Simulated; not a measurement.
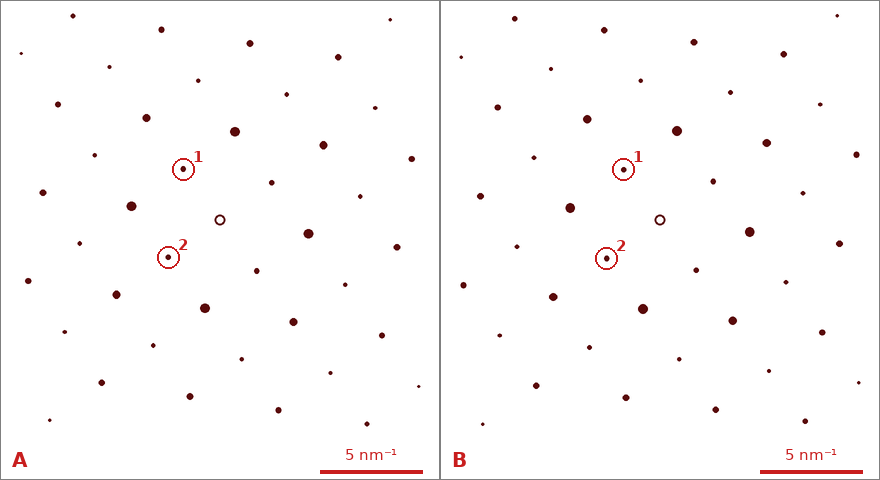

Kinematic electron diffraction patterns (120 kV, B = 0.5 Å², same scale) along [101] of the run's own cell, for the start and the end of one relaxation of AsPt with DFT PBE, scalar-relativistic, plane waves, PAW. k mesh 10×16×10. The start is a generated model structure, and the relaxation ends in the nearest stationary point of its symmetry, not necessarily the ground state. Spot 1 is -1 0 1 and spot 2 is 0 -1 0 in both.

Start structure:

```
As Pt
1.0
     4.63689    0.00000    0.00000
     0.00000    3.09468    0.00000
     0.00000    0.00000    4.64314
As Pt
2 2
Direct
  0.75000 0.00000 0.74582
  0.25000 0.00000 0.25418
  0.75000 0.50000 0.23553
  0.25000 0.50000 0.76447
```

Question: Which pattern belongs to the start structure, and which to the relaxed one?

Answer: B is the start: its cell gives d(1) = 3.281 Å, d(2) = 3.095 Å and an angle of 90.0°. A is the relaxed structure, with d(1) = 3.240 Å (-1.2 %), d(2) = 3.194 Å (+3.2 %) and 90.0°.

Question: Summarise the relaxation behind the change.

Answer: The volume changed by +0.7 % to 16.77 Å³ an atom; with the mean shift removed, the atoms moved by up to 0.06 Å relative to the cell; the space group stayed Pmma (No. 51); the free energy fell by 2.4 meV an atom. Relaxed cell: a = 4.575 Å, b = 3.194 Å, c = 4.591 Å, α = 90.00°, β = 90.00°, γ = 90.00°.

Cost: the PBE cell relaxation behind this (4 atoms in its input) needed 4.6 min (wall time) on one thread of Intel Xeon Platinum 8375C (Ice Lake), with a peak memory of 0.88 GiB. Launch command: `dft run input.yaml --threads 1 --pin off --max-ram 2560MiB --backend cpu --events-out ev --progress --plain --runs-dir out`. The host was shared, so the time is rough. The program was a development build.
